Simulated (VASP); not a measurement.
# Electron bands of Pt(110)

Pt(110) as a slab 8 Å thick; a = 3.920 Å and b = 2.772 Å in the plane. The bands below were calculated in VASP with the r²SCAN functional (a plane-wave cutoff of 300 eV and 11 × 15 × 1 k-points). Dots are the computed points. Zero is the Fermi level.

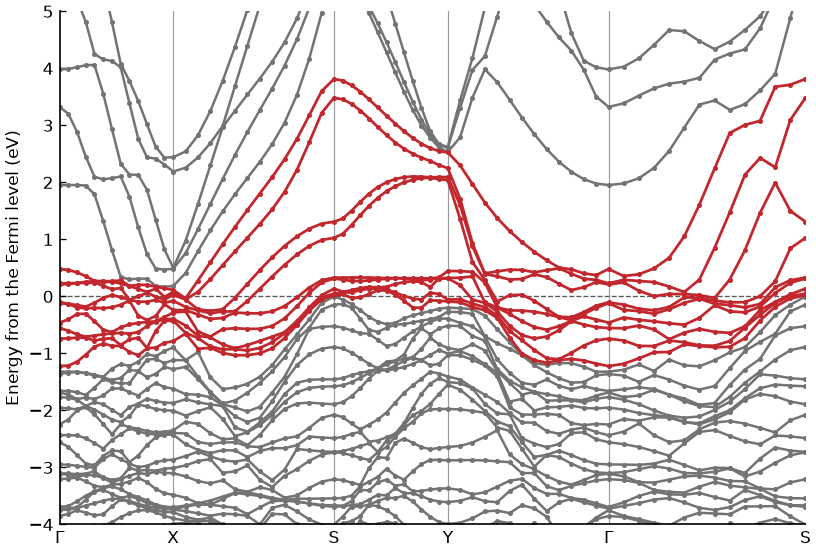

There is no gap: nine bands pass through the Fermi level on the path. The lowest of them runs from −1.22 eV at Γ to 0.11 eV between S and Y (about 38 % of the way from S). Another, higher up, runs from −1.10 eV between Γ and Y (about 31 % of the way from Γ) to 0.14 eV between S and Y (about 38 % of the way from S). Spin–orbit coupling is left out.

Measured cost: 23 min on 2 MPI ranks of AMD EPYC 7R43 (Zen 3), shared host (VASP, SCF, bands and DOS, r2SCAN, Pt, 7 atoms, k-mesh 11×15×1, cutoff 300 eV).
